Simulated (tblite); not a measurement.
# Frequency calculation of SiNH2Cl3

System: SiNH2Cl3 (Si(NH2)Cl3), SMILES N[Si](Cl)(Cl)Cl.
Method: GFN2-xTB, R-SCC (tblite 0.8.0).

The geometry was optimised with GFN2-xTB.

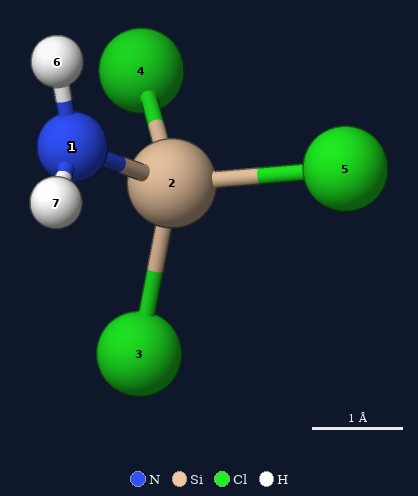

Figure 1. The structure (ball-and-stick view, seen at a tilt; atoms are numbered from 1 in the order of the input). Bond lengths as drawn: Cl–Si 2.01 to 2.03 Å, H–N 1.01 Å and N–Si 1.71 Å.

**Input file (job.py)**
```python
"""GFN2-xTB harmonic vibrations with ASE"""
import json
import numpy as np
from ase.io import read
from tblite.ase import TBLite
from ase.units import kcal, mol as mol_
from ase.units import Debye
from ase.vibrations import Infrared
from ase.thermochemistry import IdealGasThermo

system = read("molecule.xyz")
start = system.get_positions()

system.calc = TBLite(method="GFN2-xTB", multiplicity=1, accuracy=0.01, verbosity=0)
print(f"Potential energy: {system.get_potential_energy() / (kcal / mol_):.6f} kcal/mol")
print(f"Dipole: {np.linalg.norm(system.get_dipole_moment()) / Debye:.4f} D")
for a, q in zip(system, system.get_charges()):
    print(f"{a.symbol}{a.index + 1} {q:+.4f}")
vib = Infrared(system, delta=0.005, nfree=2)
vib.run()
vib.summary()
nvib = 3 * len(system) - 6
keep = np.sort(np.argsort(np.abs(vib.get_energies()))[-nvib:])  # drop translations and rotations, keep imaginary modes
hnu = vib.get_energies()[keep]
thermo = IdealGasThermo(vib_energies=hnu, potentialenergy=system.get_potential_energy(), atoms=system, geometry="nonlinear",
                        symmetrynumber=1, spin=0.0, ignore_imag_modes=True)
G = thermo.get_gibbs_energy(temperature=298.15, pressure=101325.0)
H, S = thermo.get_enthalpy(298.15, verbose=False), thermo.get_entropy(298.15, 101325.0, verbose=False)
json.dump(dict(energy=system.get_potential_energy(), forces=system.get_forces().tolist(), dipole=system.get_dipole_moment().tolist(), charges=system.get_charges().tolist(),
               symbols=system.get_chemical_symbols(), start=start.tolist(), final=system.positions.tolist(), hnu=[[e.real, e.imag] for e in hnu], G=G, H=H, S=S, zpe=thermo.get_ZPE_correction(), intensities=vib.intensities[keep].tolist()), open("results.json", "w"))
```

**File molecule.xyz**
```
7

N      1.075596     0.000940     0.287123
Si    -0.596628     0.027959    -0.082737
Cl    -1.499897    -1.173978     1.251326
Cl    -1.193341     1.939350     0.092734
Cl    -1.044174    -0.623232    -1.951020
H      1.705614     0.690261    -0.087424
H      1.552830    -0.861300     0.489999
```

Hardware: 1 thread of Arm Neoverse V1, 24 GiB of memory available, shared host.

Launched with:
```bash
python job.py
```

**Log**
```
Potential energy: -12212.139968 kcal/mol
Dipole: 2.7266 D
N1 -0.3687
Si2 +0.5708
Cl3 -0.1869
Cl4 -0.1869
Cl5 -0.1989
H6 +0.1853
H7 +0.1853
-------------------------------------
 Mode    Frequency        Intensity
  #    meV     cm^-1   (D/Å)^2 amu^-1
-------------------------------------
  0    0.4i      3.1i     0.0002
  1    0.0i      0.0i     0.0000
  2    0.0i      0.0i     0.0000
  3    0.0i      0.0i     0.0000
  4    0.3       2.6      0.0270
  5    0.4       2.8      0.0261
  6   13.5     109.1      0.1657
  7   15.0     120.7      0.0646
  8   20.7     166.9      0.0002
  9   23.6     190.3      0.3827
 10   25.3     204.5      0.7248
 11   26.2     211.1      0.8066
 12   48.7     393.1      2.3887
 13   50.7     409.2      0.7401
 14   63.1     509.1      3.6173
 15   64.8     522.6      1.0541
 16   99.9     805.6      3.4133
 17  114.1     920.6      2.6878
 18  184.4    1487.1      2.7036
 19  432.0    3484.3      0.8320
 20  436.5    3520.4      0.0138
-------------------------------------
Zero-point energy: 0.810 eV
Static dipole moment: 2.727 D
Maximum force on atom in `equilibrium`: 0.0044 eV/Å

Enthalpy components at T = 298.15 K:
===============================
Enthalpy components at T = 298.15 K:
===============================
E_pot               -529.569 eV
E_ZPE                  0.809 eV
Cv_trans (0->T)        0.039 eV
Cv_rot (0->T)          0.039 eV
Cv_vib (0->T)          0.133 eV
-------------------------------
U                   -528.549 eV
===============================
(C_v -> C_p)           0.026 eV
-------------------------------
H                   -528.524 eV
===============================

Entropy components at T = 298.15 K and P = 101325.0 Pa:
=================================================
{"":15s}{"S":13s}     {"T*S:13s}
S_trans (1 bar)    0.0017763 eV/K        0.530 eV
S_rot              0.0012451 eV/K        0.371 eV
S_elec             0.0000000 eV/K        0.000 eV
S_vib              0.0008108 eV/K        0.242 eV
S (1 bar -> P)    -0.0000011 eV/K       -0.000 eV
-------------------------------------------------
S                  0.0038311 eV/K        1.142 eV
=================================================

Free energy components at T = 298.15 K and P = 101325.0 Pa:
=======================
    H       -528.524 eV
 -T*S         -1.142 eV
-----------------------
    G       -529.666 eV
=======================
```

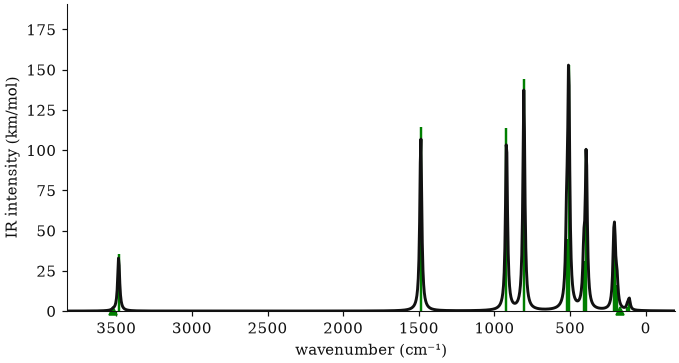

Figure 2. Harmonic infrared spectrum, unscaled: sticks (degenerate modes added up, dark ones marked on the axis) with a Lorentzian envelope of 16 cm⁻¹ full width, scaled to the tallest stick. 15 modes from 109 to 3520 cm⁻¹, none imaginary. The strongest line is at 509 cm⁻¹ (153 km/mol). All modes, in cm⁻¹ (km/mol): 109 (7.0), 121 (2.7), 167 (0.0), 190 (16.2), 204 (31), 211 (34), 393 (101), 409 (31), 509 (153), 523 (45), 806 (144), 921 (114), 1487 (114), 3484 (35), 3520 (0.6).

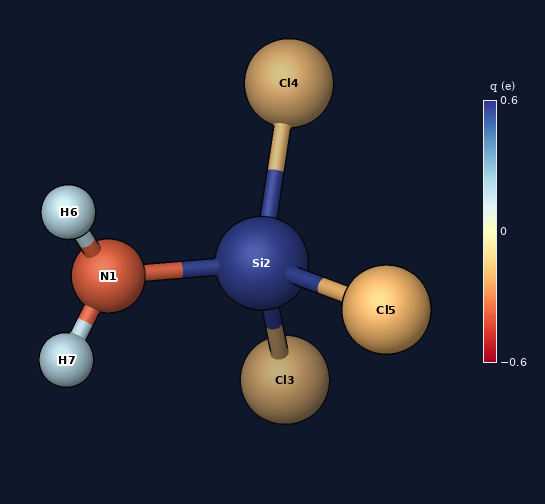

Figure 3. Mulliken charges, as the colour of each atom (ball-and-stick view, seen at a tilt; atoms are numbered from 1 in the order of the input). By element: N −0.37, Si +0.57, Cl −0.20 to −0.19 and H +0.19 e.

**Key numbers**

| quantity | value |
| --- | --- |
| outcome | converged |
| total energy | −19.461284 hartree |
| largest force | 0.004 eV/Å |
| zero-point energy | 0.029740 hartree |
| dipole moment | 2.73 D |
| wavenumbers, lowest and highest | 109 and 3520 cm⁻¹ |
| wall time | 1.4 s |
| peak memory | 0.12 GiB |
